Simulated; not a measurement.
# Zn: a trial structure relaxed

Where does Zn go from the start given, dhcp type (P6_3/mmc, No. 194)?

Program: an electronic-structure code. Level of theory: DFT PBEsol, scalar-relativistic, plane waves, PAW. These are calculated values, not measurements.

## 1. The system as given

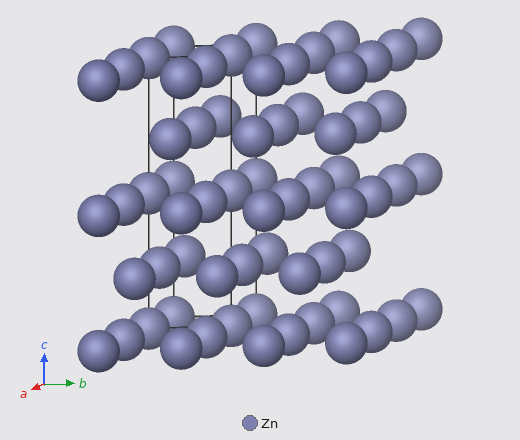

The starting structure, seen slightly off an axis (zinc blue). 3×3×1 cells are drawn. Atoms on the faces are drawn again on the opposite ones.

Structure file:

```cif
data_structure
_symmetry_space_group_name_H-M 'P6_3/mmc'
_symmetry_Int_Tables_number 194
_cell_length_a 2.8539
_cell_length_b 2.8539
_cell_length_c 9.2043
_cell_angle_alpha 90.000
_cell_angle_beta 90.000
_cell_angle_gamma 120.000
_cell_volume 64.92
loop_
_atom_site_label
_atom_site_type_symbol
_atom_site_symmetry_multiplicity
_atom_site_Wyckoff_symbol
_atom_site_fract_x
_atom_site_fract_y
_atom_site_fract_z
_atom_site_occupancy
Zn1 Zn 2 a 0.00000 0.00000 0.00000 1
Zn2 Zn 2 d 0.33333 0.66667 0.75000 1
```

## 2. Probe: one point at the start

input.yaml reads:

```yaml
crystal:
  lattice:
    - [2.8538749427, 0.0, 0.0]
    - [-1.4269374713, 2.4715281996, 0.0]
    - [0.0, 0.0, 9.2043099678]
  atoms:
    - { symbol: Zn, position: [0.0, 0.0, 0.0] }
    - { symbol: Zn, position: [0.0, 0.0, 0.5] }
    - { symbol: Zn, position: [0.3333333333, 0.6666666667, 0.75] }
    - { symbol: Zn, position: [0.6666666667, 0.3333333333, 0.25] }
basis:
  ecutwfc: 420
kpoints:
  mp_grid: { grid: [9, 9, 2] }
hamiltonian:
  xc: pbesol
scf:
  occupations: { method: gaussian, width: 0.1 }
  lower_state_search: "off"
output:
  forces: true
  stress: true
  eigenvalues: true
```

The log of the run, shortened:

```text
Warning: RAYON_NUM_THREADS=1 ignored (pool sized by the plan → 1); use --threads N
[...]
Pseudopotentials: kind: paw
Pseudopotential: Zn, paw, valence charge 12, recommended cutoff 420 eV (normal), Zn.paw
Functional definition: PBEsol
[...]
Crystal: 4 atoms, lattice volume = 64.922 Å³
Basis set: ecut = 420 eV, 1255 PW (Γ), exchange–correlation on 40×40×128 points (8 copies of the dense FFT grid, shifted against one another)
Bands: 29, of which v1, the nominal top of the filled ones, is band 24 counted from 1 (23 counted from 0)
Symmetry: 24 space group operations
Space group: P63/mmc (ITA 194), of the structure as read, at distance tolerance 4.0e-5 Å
k-points: 24 of 162
[...]
SCF iter   1: F=—  HF=-13123.252327 eV  |F-HF|=—  |Δ(HF+E_count)|=         —  Δρ=3.66e-3  dr2=4.33e-3  ethr=1.77e-3  ⟨swp⟩=6.1  Hψ=2959  notcnv=0
[...]
SCF iter   6: F=-13123.251681 eV  HF=-13123.251681 eV  |F-HF|=2.87e-8  |Δ(HF+E_count)|=   5.24e-7  Δρ=1.04e-5  dr2=6.39e-8  ethr=2.08e-10  ⟨swp⟩=5.5  Hψ=3581  notcnv=0
[...]
SCF converged after 6 iterations
Free energy (F): -13123.251681 eV
[...]
E sigma→0 (E₀):  -13123.248407 eV
Entropy (-TS):   -0.006548 eV (-1.637 meV/atom)
Fermi energy:    9.863857 eV
[...]
--- Forces (eV/Å), atoms counted from 1 ---
  atom   1  Zn     0.00000000     0.00000000    -0.00000000
  atom   2  Zn     0.00000000     0.00000000     0.00000000
  atom   3  Zn     0.00000000     0.00000000     0.00000000
  atom   4  Zn     0.00000000    -0.00000000    -0.00000000
[...]
--- Stress (GPa, compression-positive) ---
       -7.620842      -0.000000      -0.000000
       -0.000000      -7.620842       0.000000
       -0.000000       0.000000     -10.286597
  P = ⅓ Tr σ = -8.5094 GPa (-85.094 kbar)
--- Band table (eV; the first three rows and the last of 24) ---
  k-point 0: bands = ["0.0384", "1.5736", "1.5798", "1.8456", "2.4668", "2.4668", "2.4709", "2.4709", "2.4895", "2.5534", "2.5534", "2.5613", "2.5613", "2.6773", "2.6818", "2.7409", "2.7409", "2.8541", "2.8541", "2.9193", "2.9193", "3.0510", "3.0510", "7.3210", "8.5626", "17.0956", [...]
[...]
```

Wall time 2.6 s (1 thread of an Arm CPU, shared host); peak memory 0.32 GiB.

From the probe: pressure -8.5 GPa, largest force 0.00 eV/Å, gap on this mesh none (metal). With stress or forces this large, a rough relaxation on a coarse mesh goes ahead of the careful one.

## 3. A loose first relaxation

Changes to input.yaml since step 2:

```diff
@@ -23 +23,6 @@
   eigenvalues: true
+relax:
+  adjacent_minimum: "off"
+  f_tol: 0.04
+  max_steps: 70
+  cell: { stress_tol: 0.4 }
```

The log of the run:

```text
Warning: RAYON_NUM_THREADS=1 ignored (pool sized by the plan → 1); use --threads N
Engine: dft, aarch64-unknown-linux-gnu
[... 3 set-up lines as earlier in the session ...]
  exchange = pbesol_x
  correlation = pbesol_c
Crystal: 4 atoms, lattice volume = 64.922 Å³
Basis set: ecut = 420 eV, 1255 PW (Γ), exchange–correlation on 40×40×128 points (8 copies of the dense FFT grid, shifted against one another)
Bands: 29, of which v1, the nominal top of the filled ones, is band 24 counted from 1 (23 counted from 0)
[... 2 set-up lines as earlier in the session ...]
k-points: 24 of 162
Non-local potential: Zn, projectors of the file, l = 0: 2, l = 1: 2, l = 2: 3, l = 3: 1
PAW form: soft (Blöchl's): semilocal exchange-correlation on the pseudo side does not see the compensation charge
PAW frozen core: Zn, regenerated for the run's functional, and the local potential with it (the file was generated under x = pbe(κ = 0.804, μ = 0.2195149727645171), c = pbe(β = 0.06672455060314922))
PAW one-centre angular grid: Zn, 590 points (default); XC on 64 Gauss nodes
Initial density: superposition of atomic densities (neutral atoms: chi_scale 0, normalization atom), corrected by the library's trained network
Initial wavefunctions: pseudopotential atomic-orbital guess
Functional: x = pbesol(κ = 0.804, μ = 0.12345679012345678), c = pbesol(β = 0.046)
SCF iter   1: F=—  HF=-13123.252327 eV  |F-HF|=—  |Δ(HF+E_count)|=         —  Δρ=3.66e-3  dr2=4.33e-3  ethr=1.77e-3  ⟨swp⟩=6.1  Hψ=2959  notcnv=0
preconditioner: auto → none  [insulator: Δε(μ)=0.143 eV  Ē_g=10.829 eV  σ=0.100 eV  W_gap=0.59  n_scr=12 (ndim 8)  ℏωp=31.9 eV  f_vac=0.000  D(μ)=1.28/eV (n_scr^D=4)  ε∞_Penn≈9.7]
SCF iter   2: F=—  HF=-13123.252185 eV  |F-HF|=—  |Δ(HF+E_count)|=   1.42e-4  Δρ=1.40e-3  dr2=9.21e-4  ethr=9.01e-6  ⟨swp⟩=2.0  Hψ=1469  notcnv=0
SCF iter   3: F=—  HF=-13123.251644 eV  |F-HF|=—  |Δ(HF+E_count)|=   5.41e-4  Δρ=6.48e-4  dr2=1.13e-4  ethr=1.92e-6  ⟨swp⟩=2.0  Hψ=1246  notcnv=0
SCF iter   4: F=—  HF=-13123.251691 eV  |F-HF|=—  |Δ(HF+E_count)|=   4.69e-5  Δρ=1.91e-4  dr2=1.24e-5  ethr=2.36e-7  ⟨swp⟩=2.7  Hψ=1378  notcnv=0
SCF iter   5: F=—  HF=-13123.251682 eV  |F-HF|=—  |Δ(HF+E_count)|=   8.88e-6  Δρ=4.32e-5  dr2=1.54e-6  ethr=2.59e-8  ⟨swp⟩=2.0  Hψ=1249  notcnv=0
SCF iter   6: F=-13123.251681 eV  HF=-13123.251681 eV  |F-HF|=2.87e-8  |Δ(HF+E_count)|=   5.24e-7  Δρ=1.04e-5  dr2=6.39e-8  ethr=2.08e-10  ⟨swp⟩=5.5  Hψ=3570  notcnv=0
SCF 1 converged in 6 iterations: F = -13123.251681 eV  dr2 = 6.39e-8
relax step   1: F+E_penalty+E_count = -13123.25168132 eV  Δ(F+E_penalty+E_count) = +0.000e0 eV  max|allowed force component| = 3.701e-17 eV/Å  Δτ_max = 0.0000 Å  P = -8.509 GPa  Ω = 64.922 Å³  (6 SCF iters, dr2 threshold 1.00e-7 eV, accepted)
Crystal: 4 atoms, lattice volume = 57.682 Å³
Basis set: ecut = 420 eV, 1127 PW (Γ), exchange–correlation on 40×40×128 points (8 copies of the dense FFT grid, shifted against one another)
Initial density: handed on by an earlier stage of this run
Initial wavefunctions: those handed on with the density
iter 1 solved again at ethr=1.31e-4 eV; its pass at ethr=3.10e-3 eV (dr2=6.29e-2 eV) is discarded
SCF iter   1: F=—  HF=-13123.529537 eV  |F-HF|=—  |Δ(HF+E_count)|=         —  Δρ=1.29e-2  dr2=6.38e-2  ethr=1.31e-4  ⟨swp⟩=1.4  Hψ=4172  notcnv=0
preconditioner: auto → none  [insulator: Δε(μ)=0.198 eV  Ē_g=11.386 eV  σ=0.100 eV  W_gap=0.81  n_scr=12 (ndim 8)  ℏωp=33.9 eV  f_vac=0.000  D(μ)=1.06/eV (n_scr^D=4)  ε∞_Penn≈9.9]
SCF iter   2: F=—  HF=-13123.515976 eV  |F-HF|=—  |Δ(HF+E_count)|=   1.36e-2  Δρ=5.34e-3  dr2=7.04e-3  ethr=1.31e-4  ⟨swp⟩=2.0  Hψ=1382  notcnv=0
SCF iter   3: F=—  HF=-13123.508831 eV  |F-HF|=—  |Δ(HF+E_count)|=   7.15e-3  Δρ=1.54e-3  dr2=1.18e-3  ethr=1.47e-5  ⟨swp⟩=2.0  Hψ=1527  notcnv=0  defer=4
SCF iter   4: F=—  HF=-13123.508327 eV  |F-HF|=—  |Δ(HF+E_count)|=   5.04e-4  Δρ=1.98e-4  dr2=1.77e-5  ethr=2.47e-6  ⟨swp⟩=2.8  Hψ=1256  notcnv=0  defer=4
SCF iter   5: F=—  HF=-13123.508331 eV  |F-HF|=—  |Δ(HF+E_count)|=   3.74e-6  Δρ=2.48e-4  dr2=2.82e-5  ethr=3.69e-8  ⟨swp⟩=2.0  Hψ=1261  notcnv=0  defer=4
SCF iter   6: F=-13123.508321 eV  HF=-13123.508321 eV  |F-HF|=1.38e-7  |Δ(HF+E_count)|=   9.53e-6  Δρ=1.83e-5  dr2=1.19e-7  ethr=8.33e-10  ⟨swp⟩=6.9  Hψ=4410  notcnv=0
SCF 2 converged in 6 iterations: F = -13123.508321 eV  dr2 = 1.19e-7
relax step   2: F+E_penalty+E_count = -13123.50832126 eV  Δ(F+E_penalty+E_count) = -2.566e-1 eV  max|allowed force component| = 1.897e-16 eV/Å  Δτ_max = 0.0000 Å  P = -1.479 GPa  Ω = 57.682 Å³  energy of the carried Pulay correction = +5.071e-3 eV  (6 SCF iters, dr2 threshold 4.00e-7 eV, accepted)
Crystal: 4 atoms, lattice volume = 56.207 Å³
Basis set: ecut = 420 eV, 1091 PW (Γ), exchange–correlation on 40×40×128 points (8 copies of the dense FFT grid, shifted against one another)
iter 1 solved again at ethr=8.91e-6 eV; its pass at ethr=3.10e-3 eV (dr2=4.28e-3 eV) is discarded
SCF iter   1: F=—  HF=-13123.517902 eV  |F-HF|=—  |Δ(HF+E_count)|=         —  Δρ=3.27e-3  dr2=4.29e-3  ethr=8.91e-6  ⟨swp⟩=1.4  Hψ=3788  notcnv=0
preconditioner: auto → none  [metal: Δε(μ)=0.090 eV  Ē_g=11.669 eV  σ=0.100 eV  W_gap=0.46  n_scr=6 (ndim 8)  ℏωp=34.3 eV  f_vac=0.000  D(μ)=1.14/eV (n_scr^D=4)]
SCF iter   2: F=—  HF=-13123.516953 eV  |F-HF|=—  |Δ(HF+E_count)|=   9.49e-4  Δρ=1.48e-3  dr2=4.93e-4  ethr=8.91e-6  ⟨swp⟩=2.0  Hψ=1254  notcnv=0
SCF iter   3: F=—  HF=-13123.516489 eV  |F-HF|=—  |Δ(HF+E_count)|=   4.64e-4  Δρ=4.04e-4  dr2=8.55e-5  ethr=1.03e-6  ⟨swp⟩=2.0  Hψ=1266  notcnv=0
SCF iter   4: F=—  HF=-13123.516442 eV  |F-HF|=—  |Δ(HF+E_count)|=   4.67e-5  Δρ=8.95e-5  dr2=2.27e-6  ethr=1.78e-7  ⟨swp⟩=2.5  Hψ=1214  notcnv=0
SCF iter   5: F=—  HF=-13123.516443 eV  |F-HF|=—  |Δ(HF+E_count)|=   1.05e-6  Δρ=6.84e-5  dr2=1.74e-6  ethr=8.33e-10  ⟨swp⟩=6.8  Hψ=3853  notcnv=0
SCF iter   6: F=-13123.516443 eV  HF=-13123.516443 eV  |F-HF|=2.37e-7  |Δ(HF+E_count)|=   2.61e-7  Δρ=2.80e-5  dr2=2.58e-7  ethr=8.33e-10  ⟨swp⟩=3.0  Hψ=3004  notcnv=0
SCF 3 converged in 6 iterations: F = -13123.516443 eV  dr2 = 2.58e-7
relax step   3: F+E_penalty+E_count = -13123.51644286 eV  Δ(F+E_penalty+E_count) = -8.122e-3 eV  max|allowed force component| = 1.298e-16 eV/Å  Δτ_max = 0.0000 Å  P = +0.461 GPa  Ω = 56.207 Å³  energy of the carried Pulay correction = +6.175e-3 eV  (6 SCF iters, dr2 threshold 4.00e-7 eV, accepted)
Crystal: 4 atoms, lattice volume = 56.531 Å³
Basis set: ecut = 420 eV, 1103 PW (Γ), exchange–correlation on 40×40×128 points (8 copies of the dense FFT grid, shifted against one another)
iter 1 solved again at ethr=5.12e-7 eV; its pass at ethr=3.10e-3 eV (dr2=2.46e-4 eV) is discarded
SCF iter   1: F=—  HF=-13123.516719 eV  |F-HF|=—  |Δ(HF+E_count)|=         —  Δρ=7.59e-4  dr2=2.22e-4  ethr=5.12e-7  ⟨swp⟩=2.0  Hψ=3314  notcnv=0
preconditioner: auto → none  [insulator: Δε(μ)=0.118 eV  Ē_g=11.680 eV  σ=0.100 eV  W_gap=0.58  n_scr=6 (ndim 8)  ℏωp=34.2 eV  f_vac=0.000  D(μ)=1.05/eV (n_scr^D=4)  ε∞_Penn≈9.6]
SCF iter   2: F=—  HF=-13123.516654 eV  |F-HF|=—  |Δ(HF+E_count)|=   6.46e-5  Δρ=3.05e-4  dr2=2.19e-5  ethr=4.62e-7  ⟨swp⟩=2.0  Hψ=1250  notcnv=0
SCF iter   3: F=—  HF=-13123.516631 eV  |F-HF|=—  |Δ(HF+E_count)|=   2.30e-5  Δρ=9.50e-5  dr2=4.45e-6  ethr=4.56e-8  ⟨swp⟩=2.0  Hψ=1266  notcnv=0
SCF iter   4: F=-13123.516630 eV  HF=-13123.516630 eV  |F-HF|=5.07e-8  |Δ(HF+E_count)|=   1.87e-6  Δρ=1.64e-5  dr2=9.05e-8  ethr=8.33e-10  ⟨swp⟩=3.2  Hψ=3228  notcnv=0
SCF 4 converged in 4 iterations: F = -13123.516630 eV  dr2 = 9.05e-8
relax step   4: F+E_penalty+E_count = -13123.51662951 eV  Δ(F+E_penalty+E_count) = -1.867e-4 eV  max|allowed force component| = 2.115e-16 eV/Å  Δτ_max = 0.0000 Å  P = -0.033 GPa  Ω = 56.531 Å³  energy of the carried Pulay correction = +5.929e-3 eV  (4 SCF iters, dr2 threshold 4.00e-7 eV, accepted)
Basis set: ecut = 420 eV, 1103 PW (Γ), exchange–correlation on 40×40×120 points (8 copies of the dense FFT grid, shifted against one another)
Initial wavefunctions: pseudopotential atomic-orbital guess (no wavefunctions were taken with the density)
iter 1 solved again at ethr=9.00e-9 eV; its pass at ethr=3.10e-3 eV (dr2=4.32e-6 eV) is discarded
SCF iter   1: F=—  HF=-13123.512434 eV  |F-HF|=—  |Δ(HF+E_count)|=         —  Δρ=2.39e-4  dr2=8.98e-6  ethr=9.00e-9  ⟨swp⟩=3.8  Hψ=5229  notcnv=0
preconditioner: auto → none  [insulator: Δε(μ)=0.116 eV  Ē_g=11.672 eV  σ=0.100 eV  W_gap=0.57  n_scr=6 (ndim 8)  ℏωp=34.2 eV  f_vac=0.000  D(μ)=1.06/eV (n_scr^D=4)  ε∞_Penn≈9.6]
SCF iter   2: F=—  HF=-13123.512431 eV  |F-HF|=—  |Δ(HF+E_count)|=   3.36e-6  Δρ=3.30e-4  dr2=2.81e-5  ethr=9.00e-9  ⟨swp⟩=3.2  Hψ=1626  notcnv=0
SCF iter   3: F=—  HF=-13123.512445 eV  |F-HF|=—  |Δ(HF+E_count)|=   1.42e-5  Δρ=8.23e-5  dr2=2.32e-6  ethr=9.00e-9  ⟨swp⟩=2.0  Hψ=1276  notcnv=0
SCF iter   4: F=—  HF=-13123.512442 eV  |F-HF|=—  |Δ(HF+E_count)|=   2.62e-6  Δρ=1.06e-5  dr2=2.68e-8  ethr=4.83e-9  ⟨swp⟩=2.0  Hψ=1268  notcnv=0
SCF iter   5: F=—  HF=-13123.512442 eV  |F-HF|=—  |Δ(HF+E_count)|=   2.79e-8  Δρ=9.00e-6  dr2=3.97e-8  ethr=5.57e-11  ⟨swp⟩=2.0  Hψ=1279  notcnv=0
SCF iter   6: F=-13123.512442 eV  HF=-13123.512442 eV  |F-HF|=1.35e-10  |Δ(HF+E_count)|=   1.40e-8  Δρ=4.32e-7  dr2=7.01e-11  ethr=5.33e-12  ⟨swp⟩=3.6  Hψ=3414  notcnv=0
SCF 5 converged in 6 iterations: F = -13123.512442 eV  dr2 = 7.01e-11
relax step   5: F+E_penalty+E_count = -13123.51244248 eV  Δ(F+E_penalty+E_count) = +4.187e-3 eV  max|allowed force component| = 2.116e-16 eV/Å  Δτ_max = 0.0000 Å  P = -0.104 GPa  Ω = 56.531 Å³  stress off target by 1.48e-1 GPa  SCF on the basis re-selected at this cell (its energy is not comparable with the rows above)  (6 SCF iters)
basis re-selected at this cell: Δ(F+E_penalty+E_count) = +4.187e-3 eV, ΔP = -0.070 GPa vs the last step (what re-selecting the basis moved, of the pressure what is left beyond the Pulay correction that the steps carried, after the strain that the cell walked since its last selection, with what the two solves' SCF thresholds leave and, on support functions, any second-order correction that the steps lacked; it is no measure of the basis error at this ecutwfc). The dense FFT grid was sized anew with the basis: this SCF ran on 20×20×60 points, the steps before it on 20×20×64, so part of this shift can come from that change (see relax.cell in the input reference). This SCF's stress stands 1.48e-1 GPa from its target on what of the cell is left free (relax.cell.stress_tol is 4.00e-1 GPa) and its largest allowed force component is 2.12e-16 eV/Å (relax.f_tol is 4.00e-2 eV/Å): within both
SCF converged after 6 iterations
Free energy (F): -13123.512442 eV
Harris-Foulkes:  -13123.512442 eV  (|F-HF|=1.35e-10)
Internal energy: -13123.507136 eV  (E = F + TS)
E sigma→0 (E₀):  -13123.509789 eV
Entropy (-TS):   -0.005306 eV (-1.327 meV/atom)
Fermi energy:    12.016278 eV
--- Per-component energies (eV) ---
  E_band       = 234.976450
  E_kinetic    = 527.151559
  E_local      = -5936.948968  (includes V_loc(G=0)·N_el)
  E_nonlocal   = 2446.036344
  E_hartree    = 2487.593630
  E_xc         = -546.982847
  E_vxc        = -215.431733  (∫ρ·V_xc dr)
  E_paw        = -7149.626463  (= ΣΔE_a)
  E_vpaw       = -1561.015863  (= ΣTr[D̂ρ^β])
  E_aug_tail   = -0.001388  (compensation charges beyond the density's cutoff)
  E_ewald      = -4953.918423
  E_core_change = 3.189420  (= ΣΔE_core)
  E_smearing   = -0.005306  (= −TS)
  E_closure    = 0.000000  (closes the sum)
  Σ components = -13123.512442   (vs F -13123.512442, Δ=0.00e0)
--- Forces (eV/Å), atoms counted from 1 ---
  atom   1  Zn     0.00000000    -0.00000000     0.00000000
  atom   2  Zn    -0.00000000     0.00000000     0.00000000
  atom   3  Zn    -0.00000000    -0.00000000    -0.00000000
  atom   4  Zn     0.00000000     0.00000000     0.00000000
  max |Σ_I F_I| component: 1.85e-17 eV/Å
--- Stress (GPa, compression-positive) ---
       -0.081374       0.000000      -0.000000
        0.000000      -0.081374      -0.000000
       -0.000000      -0.000000      -0.147960
  P = ⅓ Tr σ = -0.1036 GPa (-1.036 kbar)
--- Band table (eV; the first three rows and the last of 24) ---
  k-point 0: bands = ["1.0105", "2.7821", "2.7913", "3.3381", "4.1824", "4.1824", "4.1885", "4.1885", "4.2240", "4.2985", "4.2985", "4.3084", "4.3084", "4.3175", "4.3211", "4.5417", "4.5417", "4.6849", "4.6849", "4.7749", "4.7749", "4.9435", "4.9435", "8.8445", "10.9319", "19.9796", "19.9814", "27.4496", "27.4496"]
  k-point 1: bands = ["1.5119", "1.5119", "3.3354", "3.3354", "4.1817", "4.1817", "4.2247", "4.2247", "4.2247", "4.2247", "4.2496", "4.2496", "4.2496", "4.2496", "4.6123", "4.6123", "4.6123", "4.6123", "4.8748", "4.8748", "4.8748", "4.8748", "6.1869", "6.1869", "14.6000", "14.6000", "26.1177", "26.1177", "27.8270"]
  k-point 2: bands = ["1.3517", "3.0494", "3.0585", "3.4537", "4.0749", "4.1409", "4.1538", "4.1662", "4.1991", "4.2347", "4.2571", "4.3335", "4.3717", "4.3771", "4.3904", "4.4951", "4.4978", "4.7009", "4.7334", "4.7709", "4.9464", "4.9521", "4.9663", "9.4025", "11.1276", "20.2709", "20.2778", "23.4308", "25.3157"]
  k-point 23: bands = ["3.7107", "3.7107", "3.8358", "3.8358", "3.9554", "3.9554", "4.0505", "4.0505", "4.2311", "4.2311", "4.2438", "4.2438", "4.5457", "4.5457", "4.6761", "4.6761", "4.8913", "4.8913", "4.9460", "4.9460", "11.4250", "11.4250", "11.6184", "11.6184", "11.7030", "11.7030", "15.1121", "15.1121", "15.5123"]
--- Relaxed structure (4 steps of the walk, 4 accepted, 1 SCFs on fresh bases) ---
  F+E_penalty+E_count = -13123.51244248 eV   max|allowed force component| = 2.116e-16 eV/Å   (the final SCF, on the basis selected at the relaxed cell)
  cell:  # Å, volume = 56.5314 Å³
    - [2.7282178885524737, -2.759650254706418e-11, -4.816672909377692e-18]
    - [-1.3641089442523378, 2.362705998559383, 2.408336454646652e-18]
    - [-1.5534720813481772e-17, 0.0, 8.770032814317302]
  atoms:
    - { symbol: Zn, position: [8.283961626282727e-34, -6.264412113816978e-34, 1.9531824981132013e-34] }
    - { symbol: Zn, position: [3.851859888774472e-34, -9.210938317143516e-34, 0.49999999999999994] }
    - { symbol: Zn, position: [0.33333333333333337, 0.6666666666666667, 0.75] }
    - { symbol: Zn, position: [0.666666666666667, 0.3333333333333333, 0.24999999999999997] }
```

It took 14 s on 1 thread of an Arm CPU, shared host; peak memory 0.34 GiB.

Relaxation path:

```csv
step,E - E(step 1) (eV/cell),largest force component (eV/Å),pressure (GPa),volume (Å³)
1,0.0000,0.0000,-8.51,64.92
2,-0.2566,0.0000,-1.48,57.68
3,-0.2648,0.0000,0.46,56.21
4,-0.2649,0.0000,-0.03,56.53
5,-0.2608,0.0000,-0.10,56.53
```

Step 1 is the start. Step 5 repeats the geometry before it on a plane-wave basis chosen anew for that cell, so its energy need not be comparable with the rows above.

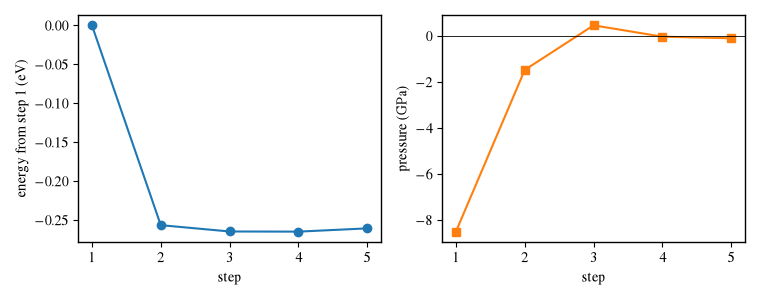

Energy and pressure along the relaxation.

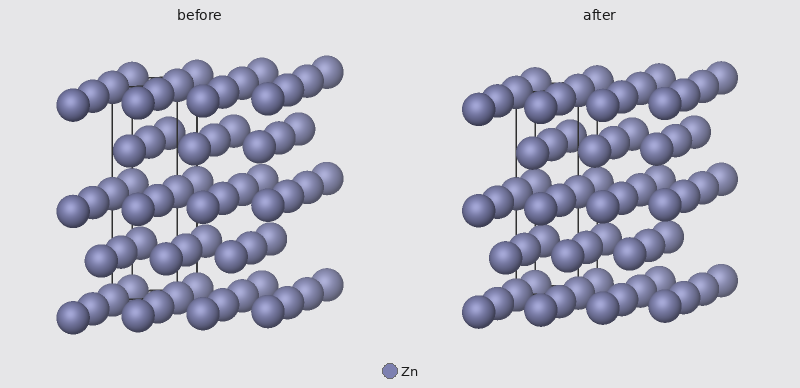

The structure before (left) and after (right) the relaxation, drawn at the same scale.

|  | before | after | change |
| --- | --- | --- | --- |
| a (Å) | 2.854 | 2.728 | -4.4 % |
| b (Å) | 2.854 | 2.728 | -4.4 % |
| c (Å) | 9.204 | 8.770 | -4.7 % |
| volume (Å³/atom) | 16.23 | 14.13 | -12.9 % |
| shortest distance (Å) | 2.830 | 2.700 | -4.6 % |
| space group (0.01 Å) | P6_3/mmc | P6_3/mmc | same |

The run keeps the 24 symmetry operations of the start, so it could not have lowered the symmetry.

(Part 1 of 2 ends here.)
